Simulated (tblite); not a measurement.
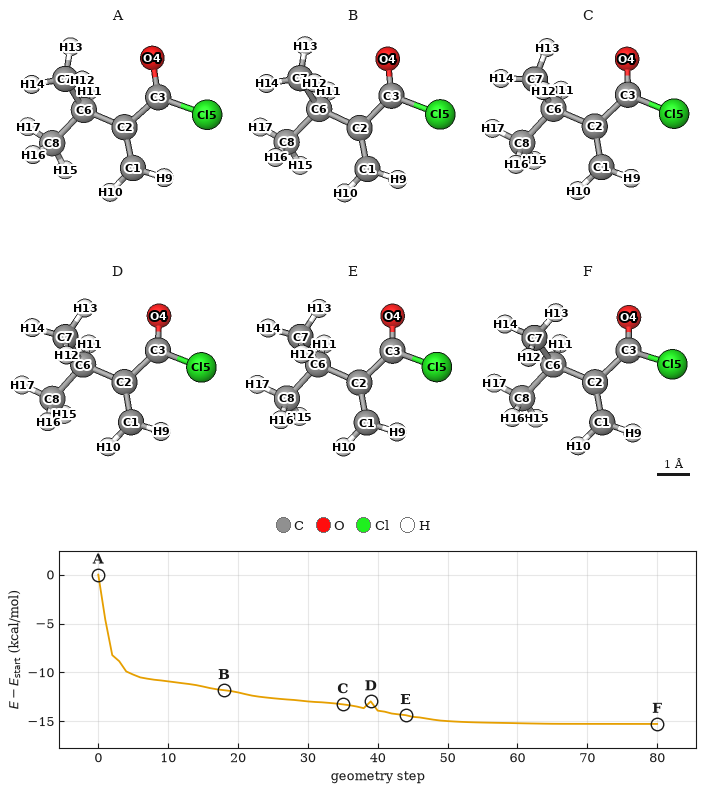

Frames of a relaxation of C₆H₉ClO, marked on the history of the run. Style: ball-and-stick. Shown at a tilt.

Level of theory: tblite 0.8.0, GFN2-xTB geometry optimisation, gas phase. 

Question: What happens along the run?

Answer: The largest moves after the best rigid fit, 1.01 Å, are those of H12 and H13. Largest moves by element: H 1.01 Å, O 0.88 Å, C 0.36 Å, Cl 0.27 Å. Near-neighbour distances that change, for instance: C3–O4 1.263 → 1.189 Å, C8–H17 1.136 → 1.087 Å, C6–H11 1.128 → 1.096 Å, C3–Cl5 1.747 → 1.777 Å. Bond angles that change, for instance: C2–C3–Cl5 121.4° → 114.4°, C2–C3–O4 121.3° → 127.2°, H16–C8–H17 102.2° → 108.0°. Among other motions, groups turn about C6–C7 by about 50°, C2–C3 by about 20°. The energy falls by 15.3 kcal/mol in 80 geometry steps. From step 0 to 18: H16 moves most (0.26 Å), energy −11.8 kcal/mol. From step 18 to 35: O4 moves most (0.33 Å), energy −1.45 kcal/mol. From step 35 to 39: H13 moves most (0.39 Å), energy +0.30 kcal/mol. From step 39 to 44: H atoms move most (0.09 Å), energy −1.41 kcal/mol. From step 44 to 80: H12 moves most (0.29 Å), energy −0.90 kcal/mol.

Run time: the GFN2-xTB geometry optimisation behind this (17 atoms in its input) took 0.48 s on one thread of Arm Neoverse V2, with a peak memory of 0.18 GiB. The host was shared with other jobs, which can slow a run.
